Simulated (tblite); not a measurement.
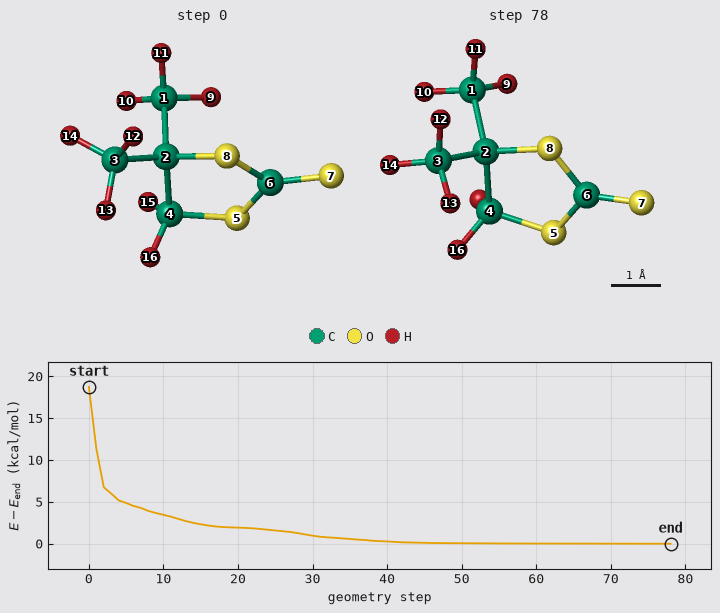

First and last geometry of a relaxation of C₅H₈O₃, with the history of the run. A ball-and-stick model, seen at a tilt.

Method: tblite 0.8.0, GFN2-xTB geometry optimisation, gas phase. 

Question: Read the history and describe the run.

Answer: It converged. After 78 geometry steps the energy has fallen by 18.7 kcal/mol. O7 moves most after the best rigid fit: 0.71 Å. Largest moves by element: O 0.71 Å, H 0.67 Å, C 0.31 Å. Among the contacts that change: C6–O7 1.275 → 1.186 Å, C6–O8 1.386 → 1.337 Å, C2–C4 1.504 → 1.550 Å, C1–H9 1.126 → 1.088 Å. Bond angles that change, for instance: C2–O8–C6 105.4° → 111.4°, C1–C2–C4 107.4° → 112.3°, C2–C3–H14 114.6° → 110.0°. Among other motions, torsion angles change about C2–O8 by about 30°, C2–C3 by about 30°, C2–C4 by about 25°. The run took 0.43 s on 1 thread of Arm Neoverse V1 (shared host).
